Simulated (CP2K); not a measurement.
# AM1 run of C2H5Si (SMILES C=C[SiH2])

Aim: the energy change on altering one bond length of C2H5Si at AM1, from 2 runs. 

The calculation is run with CP2K 2026.2.

3 further runs of the same task are left out: 1 that didn't finish, 2 set aside as unsound or not needed. Runs told in other sessions of the task aren't counted.

### 1 The structure to begin with

C2H5Si: 8 atoms, total charge 0, spin state doublet. SMILES: `C=C[SiH2]`. The coordinates come from a PBE0-D4/def2-TZVP relaxation.

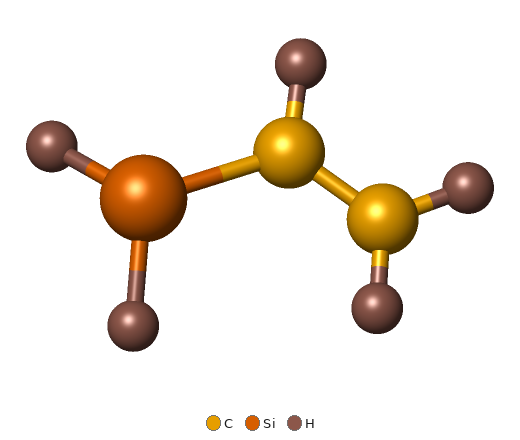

Viewed from a chosen angle; carbon amber, silicon orange, hydrogen brown.

### 2 A single-point energy at AM1

Input file gas.inp:

```
&GLOBAL
 PROJECT_NAME gas
 RUN_TYPE ENERGY
 PRINT_LEVEL MEDIUM
&END GLOBAL

&FORCE_EVAL
 METHOD QS
 &DFT
  CHARGE 0
  MULTIPLICITY 2
  UNRESTRICTED_KOHN_SHAM T
  &QS
   METHOD AM1
   EPS_DEFAULT 1.0E-10
   &SE
    &COULOMB
     CUTOFF [angstrom] 50
     RC_RANGE [angstrom] 0
    &END COULOMB
    &EXCHANGE
     CUTOFF [angstrom] 50
     RC_RANGE [angstrom] 0
    &END EXCHANGE
   &END SE
  &END QS
  &POISSON
   PERIODIC NONE
   POISSON_SOLVER ANALYTIC
  &END POISSON
  &SCF
   SCF_GUESS ATOMIC
   EPS_SCF 1.0E-07
   MAX_SCF 80
   &DIAGONALIZATION
    ALGORITHM STANDARD
   &END DIAGONALIZATION
   &MIXING
    METHOD DIRECT_P_MIXING
    ALPHA 0.4
   &END MIXING
  &END SCF
  &PRINT
   &MOMENTS
    PERIODIC F
    REFERENCE COM
    MAX_MOMENT 1
   &END MOMENTS
   &MO ON
    ENERGIES T
    OCCUPATION_NUMBERS T
    NDIGITS 6
    &EACH
     QS_SCF 0
    &END EACH
    ADD_LAST NUMERIC
   &END MO
   &HIRSHFELD OFF
   &END HIRSHFELD
  &END PRINT
 &END DFT
 &SUBSYS
  &CELL
   ABC [angstrom] 14.7 15.6 15.4
   PERIODIC NONE
  &END CELL
  &COORD
   C     -0.408600     0.930200    -0.877900
   C     -0.357700     0.348900     0.326600
   Si     0.886400    -0.913500     0.807600
   H      0.266200     0.644900    -1.679900
   H     -1.129000     1.708400    -1.111700
   H     -1.056700     0.689200     1.089200
   H      1.531500    -1.544100    -0.375100
   H      0.360000    -1.921200     1.765400
  &END COORD
  &TOPOLOGY
   &CENTER_COORDINATES
   &END CENTER_COORDINATES
  &END TOPOLOGY
 &END SUBSYS
&END FORCE_EVAL
```

Started as:

```sh
$ OMP_NUM_THREADS=1 cp2k.psmp -i gas.inp > gas.out 2>&1
```

Log:

```text
CP2K| version string:                                       CP2K version 2026.2
[...]
 GLOBAL| Method name                                                        CP2K
[...]
 GLOBAL| Run type                                                         ENERGY
[...]
                             - Atoms:                                          8
[...]
                             - Spherical basis functions:                     17
[...]
 Number of electrons:                                                          9
[...]
     1 P_Mix/Diag. 0.40E+00    0.0     0.32965986       -10.4968765732 -1.05E+01
[...]
    28 DIIS/Diag.  0.84E-07    0.0     0.00000007       -14.9657977370 -8.81E-13
  *** SCF run converged in    28 steps ***
  Core-core repulsion energy [eV]:                            737.84513837548991
  Core Hamiltonian energy [eV]:                              -605.50867091227713
  Two-electron integral energy [eV]:                        -1079.15306880705771
  Electronic energy [eV]:                                   -1145.08520531580598
  Total energy [eV]:                                         -407.24006694031618
  Atomic reference energy [eV]:                               408.43346415914806
  Heat of formation [kcal/mol]:                                27.52039582776334
[...]
 SE_DIPOLE| Moment [Debye]         -0.02338621      -0.41258970       0.11804635
 SE_DIPOLE| Derivative [a.u.]       0.00000000       0.00000000       0.00000000
 ENERGY| Total FORCE_EVAL ( QS ) energy [hartree]            -14.965797736971616
[...]
```

Wall time 0.78 s (1 thread of Intel Xeon 6975P-C (Granite Rapids), shared host); peak memory 0.19 GiB.

### 3 The distorted shape

Input file mol.inp:

```
&GLOBAL
   PROJECT_NAME mol
   RUN_TYPE ENERGY
   PRINT_LEVEL MEDIUM
&END GLOBAL
&FORCE_EVAL
   METHOD QUICKSTEP
   &DFT
      MULTIPLICITY 2
      LSD T
      &QS
         METHOD AM1
         EPS_DEFAULT 1.0E-10
         &SE
            &COULOMB
               CUTOFF [angstrom] 50
               RC_RANGE [angstrom] 0
            &END COULOMB
            &EXCHANGE
               CUTOFF [angstrom] 50
               RC_RANGE [angstrom] 0
            &END EXCHANGE
         &END SE
      &END QS
      &POISSON
         PERIODIC NONE
         POISSON_SOLVER ANALYTIC
      &END POISSON
      &SCF
         SCF_GUESS ATOMIC
         EPS_SCF 1.0E-07
         MAX_SCF 80
         &DIAGONALIZATION
            ALGORITHM STANDARD
         &END DIAGONALIZATION
         &MIXING
            METHOD DIRECT_P_MIXING
            ALPHA 0.4
         &END MIXING
      &END SCF
      &PRINT
         &MOMENTS
            PERIODIC F
            REFERENCE COM
            MAX_MOMENT 1
         &END MOMENTS
         &MO ON
            ENERGIES T
            OCCUPATION_NUMBERS T
            NDIGITS 6
            &EACH
               QS_SCF 0
            &END EACH
            ADD_LAST NUMERIC
         &END MO
         &HIRSHFELD OFF
         &END HIRSHFELD
      &END PRINT
   &END DFT
   &SUBSYS
      &CELL
         ABC 15 16 15.6
         PERIODIC NONE
      &END CELL
      &COORD
         C     -0.781848     1.308938    -1.022207
         C     -0.730948     0.727638     0.182293
         Si     0.886400    -0.913500     0.807600
         H     -0.107048     1.023638    -1.824207
         H     -1.502248     2.087138    -1.256007
         H     -1.429948     1.067938     0.944893
         H      1.531500    -1.544100    -0.375100
         H      0.360000    -1.921200     1.765400
      &END COORD
      &TOPOLOGY
         &CENTER_COORDINATES
         &END CENTER_COORDINATES
      &END TOPOLOGY
   &END SUBSYS
&END FORCE_EVAL
```

Started as:

```sh
$ OMP_NUM_THREADS=1 cp2k.psmp -i mol.inp -o mol.out
```

Log:

```text
CP2K| version string:                                       CP2K version 2026.2
[...]
 GLOBAL| Method name                                                        CP2K
[...]
 GLOBAL| Run type                                                         ENERGY
[...]
                             - Atoms:                                          8
[...]
                             - Spherical basis functions:                     17
[...]
 Number of electrons:                                                          9
[...]
     1 P_Mix/Diag. 0.40E+00    0.0     0.34629719       -10.5834240123 -1.06E+01
[...]
    52 DIIS/Diag.  0.55E-07    0.0     0.00000010       -14.9032710463 -1.60E-13
  *** SCF run converged in    52 steps ***
  Core-core repulsion energy [eV]:                            690.53546053237164
  Core Hamiltonian energy [eV]:                              -602.27230634536204
  Two-electron integral energy [eV]:                         -987.60356669251814
  Electronic energy [eV]:                                   -1096.07408969162111
  Total energy [eV]:                                         -405.53862915924941
  Atomic reference energy [eV]:                               408.43346415914806
  Heat of formation [kcal/mol]:                                66.75648626972156
[...]
 SE_DIPOLE| Moment [Debye]         -0.26983275      -0.03128722      -0.21569454
 SE_DIPOLE| Derivative [a.u.]       0.00000000       0.00000000       0.00000000
 ENERGY| Total FORCE_EVAL ( QS ) energy [hartree]            -14.903271046302894
[...]
```

It took 0.85 s on 1 thread of Intel Xeon 6975P-C (Granite Rapids), shared host; peak memory 0.19 GiB.

### 4 Summary of results

At AM1:

| quantity | value |
| --- | --- |
| first shape: total energy | -14.96580 Eh |
| first shape: dipole moment | 0.43 D |
| first shape: HOMO energy (highest over α and β) | -8.67 eV |
| first shape: heat of formation | 27.5 kcal/mol |
| distorted shape: total energy | -14.90327 Eh |
| distorted shape: dipole moment | 0.35 D |
| distorted shape: HOMO energy (highest over α and β) | -9.08 eV |
| distorted shape: heat of formation | 66.8 kcal/mol |
| energy change with the C2–Si3 bond stretched from 1.837 to 2.388 Å | 1.701 eV |

With the C2–Si3 bond stretched from 1.837 to 2.388 Å the energy rises by 1.70 eV (164 kJ/mol). The first shape isn't relaxed at this level, so the change isn't measured from a minimum.
